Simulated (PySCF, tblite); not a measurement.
**C₆H₇N₂−: dynamics, then NMR shifts on frames**

Aim: move C₆H₇N₂− (`c1c[n-]c(C2CC2)n1`) away from its starting geometry and see how NMR shifts follow the geometry.

Programs: tblite 0.8.0 and PySCF 2.14.0, with density-fitted response routines of our own. Each step states its level of theory. These are calculated values for one molecule in the gas phase, unless marked as measured. Atoms count from 0, in the outputs and in this text.

## 1. The molecule as given

15 atoms, charge -1, multiplicity 1; geometry from: GFN2-xTB.

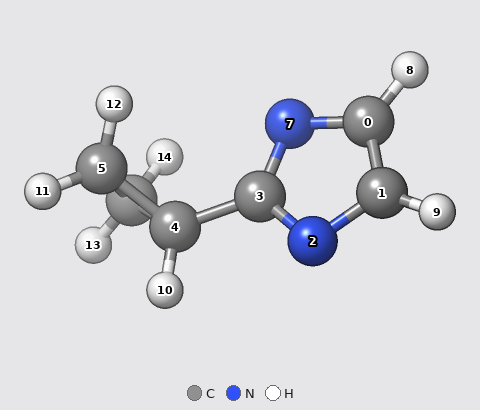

As it starts; carbon grey, nitrogen blue, hydrogen white, atoms numbered.

## 2. A short Langevin run with GFN2-xTB

Job settings and geometry (Å):

```
{"job": {"kind": "md", "xc": "GFN2-xTB", "basis": "xTB", "temperature": 300, "steps": 2000, "every": 50, "frames": 5}, "charge": -1, "multiplicity": 1}
C      2.382292     0.229492     0.268945
C      2.529798    -0.505836    -0.883384
N      1.304250    -0.756494    -1.412575
C      0.472956    -0.158057    -0.546928
C     -0.987564    -0.186020    -0.745827
C     -1.914409    -0.447621     0.411655
C     -1.849508     0.917305    -0.201966
N      1.061970     0.455287     0.489601
H      3.139410     0.608427     0.943937
H      3.433474    -0.866172    -1.358617
H     -1.270366    -0.611897    -1.703709
H     -2.803597    -1.046193     0.250752
H     -1.462935    -0.576425     1.383543
H     -2.694056     1.265129    -0.785309
H     -1.346130     1.687065     0.362315
```

With the program's defaults for keys left out, this is: GFN2-xTB Langevin dynamics, gas phase.

The run is started by

```bash
$ OMP_NUM_THREADS=1 python probes_run.py task.json out
```

This one command runs all jobs of the session in turn.

Output:

```text
t/fs     T/K      E/eV
    0.0   239.3   -610.57918
   25.0   156.7   -610.23971
   50.0   257.8   -610.29681
   75.0   206.6   -610.22616
  100.0   190.8   -610.32499
  125.0   225.5   -610.29795
  150.0   216.1   -610.26538
  175.0   209.2   -610.23916
  200.0   149.7   -610.20981
  225.0   216.6   -610.29728
  250.0   180.0   -610.18140
  275.0   160.4   -610.15313
  300.0   243.4   -610.29603
  325.0   405.8   -610.29916
  350.0   270.6   -610.23882
  375.0   201.5   -610.16056
  400.0   363.3   -610.40202
  425.0   196.7   -610.12510
  450.0   277.7   -610.26166
  475.0   263.4   -610.15186
  500.0   378.2   -610.11631
  525.0   415.2   -610.12543
  550.0   321.4   -609.98858
  575.0   377.0   -610.00419
  600.0   378.2   -610.17349
  625.0   342.0   -610.10283
  650.0   277.0   -609.95553
  675.0   351.9   -610.01084
  700.0   274.6   -609.82190
  725.0   351.6   -609.99130
  750.0   375.2   -609.87529
  775.0   362.5   -609.87523
  800.0   287.9   -610.02344
  825.0   242.1   -610.07091
  850.0   308.0   -610.15908
  875.0   273.7   -610.14664
  900.0   226.7   -609.92058
  925.0   300.5   -609.97218
  950.0   297.5   -609.95292
  975.0   298.7   -610.16078
 1000.0   233.9   -610.01231
```

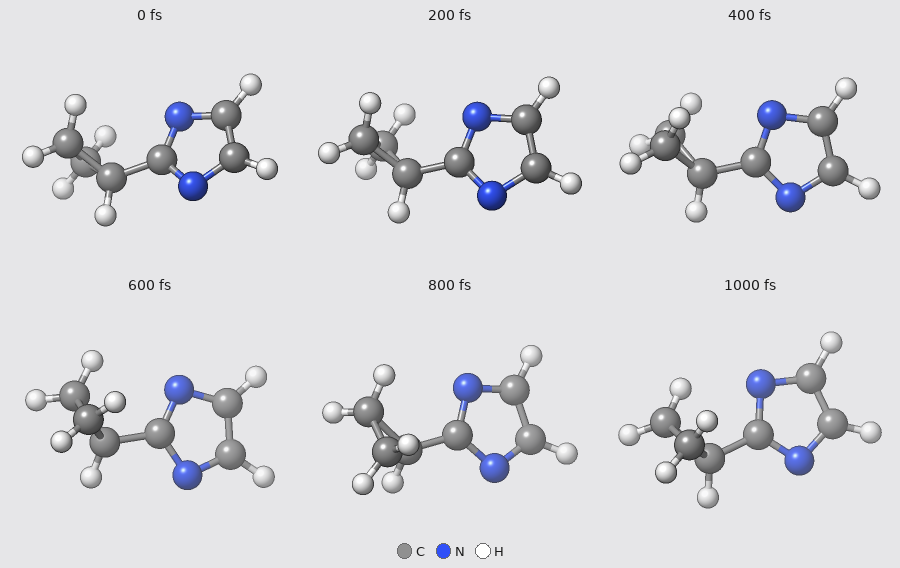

Frames of the run.

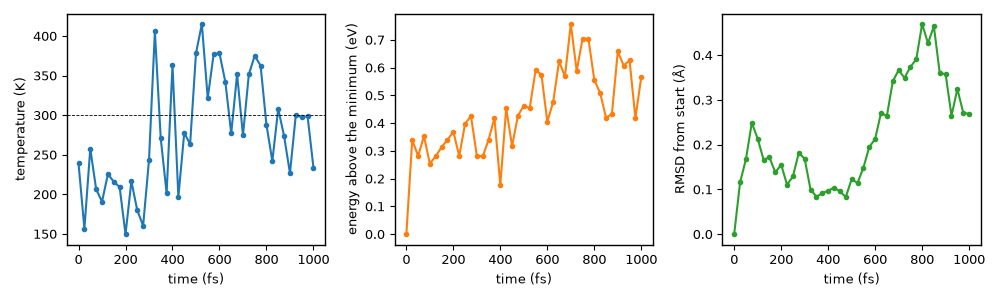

Temperature, potential energy and distance from the start.

Positions (Å) and forces (eV/Å) at 1000 fs:

```xyz
15

C     1.776    0.931    0.776   -0.176   -0.113    0.534
C     2.109    0.918   -0.546    0.482    0.235   -0.642
N     1.113    0.410   -1.331    0.643    0.231    0.703
C     0.219    0.109   -0.414   -1.967   -0.526    1.698
C    -1.070   -0.622   -0.768    0.389    0.817   -0.147
C    -1.225   -2.027   -0.282   -2.534    0.659   -0.731
C    -1.998   -0.929    0.432    0.925    0.868   -1.677
N     0.500    0.431    0.905    0.677   -0.514   -1.722
H     2.471    1.207    1.610   -1.020   -0.133   -0.588
H     3.009    1.288   -0.986    0.538    0.147   -0.278
H    -1.413   -0.316   -1.795    0.018   -0.595    1.076
H    -1.860   -2.723   -0.877    0.440    0.515    0.304
H    -0.500   -2.519    0.255    1.665   -0.769    0.913
H    -3.074   -0.821    0.295    0.309   -0.143    0.113
H    -1.519   -0.378    1.233   -0.389   -0.679    0.445
```

## 3. Shielding tensors: 250 fs, PBE0/pcSseg-1

Job settings and geometry (Å):

```
{"job": {"kind": "nmr", "xc": "PBE0", "basis": "pcSseg-1", "pop": false}, "charge": -1, "multiplicity": 1}
C      2.172300     0.025400    -0.034000
C      2.066500    -0.300500    -1.352200
N      0.755900    -0.392700    -1.630200
C      0.156900    -0.054100    -0.495500
C     -1.372500    -0.016700    -0.582700
C     -2.211100    -0.556800     0.521100
C     -2.126000     0.943000     0.250600
N      0.950300     0.241400     0.524400
H      3.096900     0.036800     0.555200
H      2.864900    -0.371300    -2.143900
H     -1.666000    -0.167600    -1.616100
H     -3.153100    -1.086500     0.261300
H     -1.669200    -0.914500     1.357600
H     -3.053700     1.311800    -0.154500
H     -1.555200     1.565500     1.018300
```

Method: GIAO PBE0/pcSseg-1 NMR shielding, non-relativistic, gas phase.

Output:

```text
coarse grid: 12984 points
cycle   1  E = -341.7599133077  dE =  1.503e+00  |g| = 5.550e-01  |ddm| = 3.629e+00
cycle   2  E = -341.7369093224  dE =  2.300e-02  |g| = 6.977e-01  |ddm| = 1.833e+00
cycle   3  E = -341.8524643172  dE = -1.156e-01  |g| = 7.792e-02  |ddm| = 9.088e-01
cycle   4  E = -341.8533661229  dE = -9.018e-04  |g| = 4.545e-02  |ddm| = 8.875e-02
cycle   5  E = -341.8538005030  dE = -4.344e-04  |g| = 8.768e-03  |ddm| = 4.387e-02
cycle   6  E = -341.8538092275  dE = -8.724e-06  |g| = 6.196e-03  |ddm| = 1.333e-02
cycle   7  E = -341.8538180505  dE = -8.823e-06  |g| = 7.243e-04  |ddm| = 5.919e-03
final grid: 126840 points
cycle   8  E = -341.8993716132  dE = -3.782e-05  |g| = 7.621e-03  |ddm| = 3.598e-02
cycle   9  E = -341.8993670353  dE =  4.578e-06  |g| = 8.959e-03  |ddm| = 1.764e-02
cycle  10  E = -341.8993861702  dE = -1.913e-05  |g| = 1.134e-03  |ddm| = 8.959e-03
cycle  11  E = -341.8993864371  dE = -2.669e-07  |g| = 3.554e-04  |ddm| = 1.263e-03
cycle  12  E = -341.8993864626  dE = -2.553e-08  |g| = 1.277e-04  |ddm| = 4.080e-04
cycle  13  E = -341.8993864661  dE = -3.534e-09  |g| = 2.598e-05  |ddm| = 1.253e-04
cycle  14  E = -341.8993864663  dE = -1.199e-10  |g| = 1.115e-05  |ddm| = 3.343e-05
converged SCF energy = -341.8993864663

GIAO shielding tensors (ppm)
atom      isotropic    diamagn.    paramagn.     s11        s22        s33       span
  0 C       62.334     252.926    -190.592    -16.175     79.559    123.618    139.793
  1 C       60.472     258.612    -198.140    -25.125     84.279    122.261    147.386
  2 N      -22.752     334.659    -357.412   -177.515    -98.259    207.516    385.031
  3 C       33.478     248.301    -214.823    -35.953     39.099     97.288    133.241
  4 C      163.364     244.812     -81.448    138.627    142.075    209.390     70.763
  5 C      179.838     253.701     -73.863    151.055    167.454    221.005     69.950
  6 C      178.957     251.532     -72.575    150.789    170.607    215.477     64.688
  7 N       14.150     330.141    -315.992   -161.887    -55.078    259.414    421.302
  8 H       25.178      32.023      -6.845     22.816     25.449     27.269      4.454
  9 H       24.552      31.419      -6.867     22.708     24.735     26.214      3.506
 10 H       29.087      32.059      -2.973     21.652     28.324     37.284     15.632
 11 H       31.233      30.449       0.783     25.257     27.225     41.217     15.960
 12 H       31.922      32.658      -0.736     25.491     30.087     40.188     14.698
 13 H       31.753      30.608       1.145     25.591     27.707     41.962     16.370
 14 H       29.562      29.370       0.191     23.399     27.678     37.608     14.209
```

Run time: 57 s. Hardware: 1 thread of Intel Xeon at 2.50GHz, shared host; peak memory 0.76 GiB.

Shifts follow as δ = σ(reference) − σ, with reference shieldings (ppm) from runs at the same level and on the same kind of geometry: ¹H TMS 31.72, ¹³C TMS 186.9, ¹⁵N NH3 267.7. The references are single molecules in the gas phase, so shifts against H2O, NH3, PH3, H3PO4 or CFCl3 are not on the usual liquid scales and can be off by tens of ppm. Each atom is listed at this fixed geometry, with no averaging over motion; a spectrum would average atoms that exchange fast.

```
atoms                                          environment  σ (ppm)  δ (ppm)
   C3  substituted aromatic carbon next to a ring nitrogen     33.5    153.4
   C1                  aromatic CH next to a ring nitrogen     60.5    126.5
   C0                  aromatic CH next to a ring nitrogen     62.3    124.6
   C4                           three-membered-ring carbon    163.4     23.6
   C6                           three-membered-ring carbon    179.0      8.0
   C5                           three-membered-ring carbon    179.8      7.1
   H9   hydrogen on an aromatic CH next to a ring nitrogen    24.55     7.16
   H8   hydrogen on an aromatic CH next to a ring nitrogen    25.18     6.54
  H10             hydrogen on a three-membered-ring carbon    29.09     2.63
  H14             hydrogen on a three-membered-ring carbon    29.56     2.16
  H11             hydrogen on a three-membered-ring carbon    31.23     0.48
  H13             hydrogen on a three-membered-ring carbon    31.75    -0.04
  H12             hydrogen on a three-membered-ring carbon    31.92    -0.21
   N2                   pyridine-type nitrogen of an azole    -22.8    290.5
   N7                   pyridine-type nitrogen of an azole     14.1    253.6
```

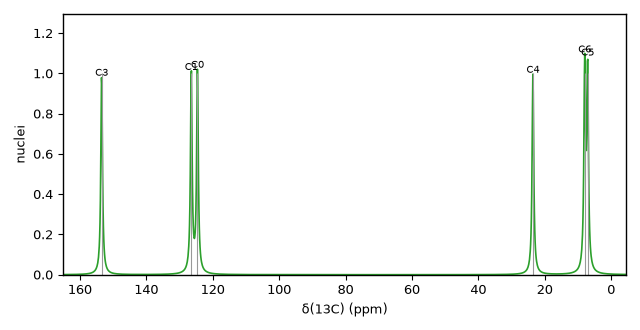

¹³C lines at the computed shifts, without couplings. Lines are broadened to a width of 0.59 ppm (Lorentzian).

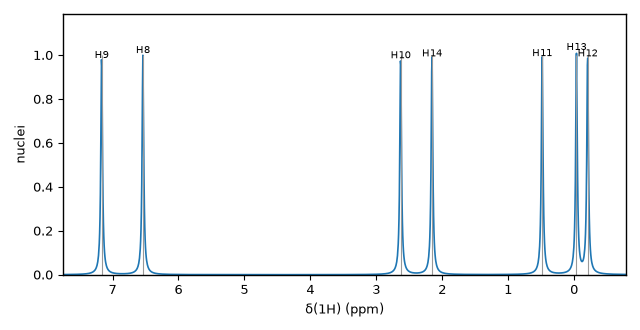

¹H lines at the computed shifts, without couplings. Lines are broadened to a width of 0.03 ppm (Lorentzian).

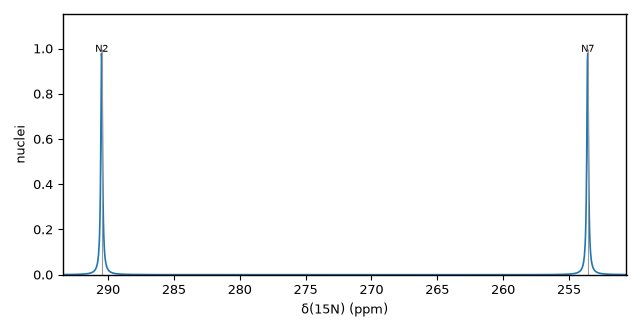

¹⁵N lines at the computed shifts, without couplings. Lines are broadened to a width of 0.15 ppm (Lorentzian).

Ring of atoms C0, C1, N2, C3, N7: NICS(0) -11.9, NICS(1) -11.9, NICS(1)zz -32.6 ppm (means of both faces).

Ring of atoms C4, C5, C6: NICS(0) -42.4, NICS(1) -7.7, NICS(1)zz -23.5 ppm (means of both faces). The ring holds saturated atoms, so no π current runs round it: these values come from its σ bonds, any local π bonds and neighbouring rings, and say nothing of aromaticity.

In rings of three or four atoms NICS is ruled by the nearby σ bonds, so it says little on aromaticity.

## 4. Shielding tensors: 425 fs, PBE0/pcSseg-1

Job settings and geometry (Å):

```
{"job": {"kind": "nmr", "xc": "PBE0", "basis": "pcSseg-1", "pop": false}, "charge": -1, "multiplicity": 1}
C      2.060500     0.177100     0.230200
C      1.988200     0.292000    -1.142500
N      0.725000     0.086000    -1.585600
C      0.095900    -0.170200    -0.411700
C     -1.360200    -0.460500    -0.448800
C     -1.969700    -1.568400     0.441200
C     -2.159700    -0.117200     0.686800
N      0.809400    -0.136700     0.717200
H      2.868900     0.272600     0.967500
H      2.815400     0.492100    -1.750800
H     -1.764700    -0.360600    -1.478400
H     -2.900500    -2.154700     0.218300
H     -1.318700    -2.023800     1.164100
H     -3.087700     0.358800     0.560900
H     -1.522100     0.416100     1.447200
```

With the program's defaults for keys left out, this is: GIAO PBE0/pcSseg-1 NMR shielding, non-relativistic, gas phase.

Output:

```text
coarse grid: 12984 points
cycle   1  E = -341.7666578896  dE =  1.493e+00  |g| = 5.317e-01  |ddm| = 3.642e+00
cycle   2  E = -341.7513336014  dE =  1.532e-02  |g| = 6.520e-01  |ddm| = 1.701e+00
cycle   3  E = -341.8523646484  dE = -1.010e-01  |g| = 7.764e-02  |ddm| = 8.066e-01
cycle   4  E = -341.8532550310  dE = -8.904e-04  |g| = 4.535e-02  |ddm| = 8.727e-02
cycle   5  E = -341.8536916857  dE = -4.367e-04  |g| = 6.620e-03  |ddm| = 4.126e-02
cycle   6  E = -341.8536977100  dE = -6.024e-06  |g| = 4.016e-03  |ddm| = 9.462e-03
cycle   7  E = -341.8537013511  dE = -3.641e-06  |g| = 9.382e-04  |ddm| = 4.376e-03
final grid: 126840 points
cycle   8  E = -341.8988225109  dE = -3.695e-05  |g| = 7.970e-03  |ddm| = 3.367e-02
cycle   9  E = -341.8988156724  dE =  6.839e-06  |g| = 9.735e-03  |ddm| = 1.910e-02
cycle  10  E = -341.8988381233  dE = -2.245e-05  |g| = 1.776e-03  |ddm| = 1.033e-02
cycle  11  E = -341.8988388410  dE = -7.178e-07  |g| = 3.142e-04  |ddm| = 1.840e-03
cycle  12  E = -341.8988388580  dE = -1.703e-08  |g| = 1.584e-04  |ddm| = 3.876e-04
cycle  13  E = -341.8988388638  dE = -5.735e-09  |g| = 2.964e-05  |ddm| = 1.605e-04
cycle  14  E = -341.8988388639  dE = -1.678e-10  |g| = 1.278e-05  |ddm| = 4.047e-05
converged SCF energy = -341.8988388639

GIAO shielding tensors (ppm)
atom      isotropic    diamagn.    paramagn.     s11        s22        s33       span
  0 C       55.890     255.265    -199.375    -29.974     76.390    121.255    151.229
  1 C       62.278     252.970    -190.692    -17.903     73.861    130.875    148.778
  2 N      -16.233     333.034    -349.267   -171.365    -96.038    218.705    390.070
  3 C       26.620     249.971    -223.351    -41.089     26.484     94.466    135.555
  4 C      166.358     243.260     -76.902    136.344    146.742    215.986     79.642
  5 C      181.768     252.770     -71.002    141.966    174.783    228.554     86.588
  6 C      174.615     254.031     -79.416    144.509    173.037    206.300     61.791
  7 N       -3.752     330.372    -334.124   -177.460    -87.802    254.007    431.467
  8 H       24.599      32.420      -7.822     22.431     24.979     26.387      3.956
  9 H       25.702      33.259      -7.557     24.159     25.753     27.196      3.037
 10 H       28.909      30.685      -1.776     21.614     28.072     37.039     15.425
 11 H       30.912      29.482       1.430     25.073     26.728     40.936     15.863
 12 H       31.718      31.900      -0.182     24.788     30.069     40.297     15.509
 13 H       32.061      32.485      -0.424     26.532     28.295     41.356     14.824
 14 H       29.417      30.743      -1.326     22.473     28.562     37.216     14.743
```

Wall time 50 s (1 thread of Intel Xeon at 2.50GHz, shared host); peak memory 0.79 GiB.

In short: δ C3 160.3, C0 131.0, C1 124.6, C4 20.6, H8 7.12, H9 6.01 ppm.

(Continued in part 2 of 2.)
